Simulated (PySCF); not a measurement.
# Single-point calculation of C₃H₃

The run: single-point calculation of C₃H₃ (propargyl radical), multiplicity 4, SMILES [CH]=C=C. Method and program: MP2/6-31G*, UHF (PySCF 2.14.0).

The geometry is that of the parent species in another charge or spin state. The geometry comes from this level: GFN2-xTB.

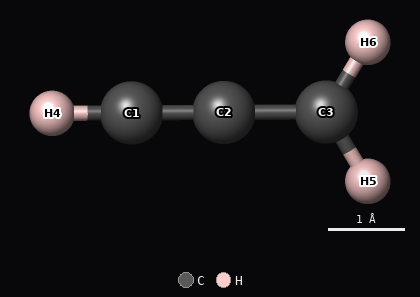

The input geometry (ball-and-stick view, seen on its broad side; atoms are numbered from 1 in the order of the input). Bond lengths as drawn: C–C 1.22 to 1.35 Å and C–H 1.05 to 1.07 Å.

**The input (job.py)**
```python
from pyscf import gto, scf, mp

mol = gto.M(
    atom='''
C   -1.292660  -0.369350  -0.657880
C   -0.239960  -0.068180  -0.121770
C    0.927500   0.266680   0.472090
H   -2.197040  -0.631850  -1.119050
H    1.851370   0.231880  -0.076190
H    0.950790   0.570810   1.502800
''',
    spin=3,
    max_memory=1860,
    charge=0,
    basis='6-31g*',
    verbose=3,
)

mf = scf.UHF(mol)
mf.conv_tol = 1e-12
mf.kernel()

pt = mp.MP2(mf, frozen=3).run()
e_tot = pt.e_tot
print('E = %.10f Eh' % e_tot)
```

Command:
```bash
OMP_NUM_THREADS=1 python job.py
```

**Output**
```
WARN: HOMO 0.102555028465682 >= LUMO -0.277019690017331

converged SCF energy = -115.071623195749  <S^2> = 3.8656752  2S+1 = 4.0574254
E(UMP2) = -115.364074868698  E_corr = -0.2924516729489
E(SCS-UMP2) = -115.358486481537  E_corr = -0.286863285788625
E = -115.3640748687 Eh
```

**Results in brief**

```tsv
quantity	value
outcome	converged
total energy	−115.364075 hartree
SCF energy	−115.071623 hartree
correlation energy	−0.292452 hartree
basis functions	48
⟨S²⟩	3.866
hardware	1 thread of Arm Neoverse N1, 24 GiB of memory available, shared host
wall time	1.4 s
peak memory	0.12 GiB
```

**Remarks**

The record of the run, not the program, notes: spin contamination.
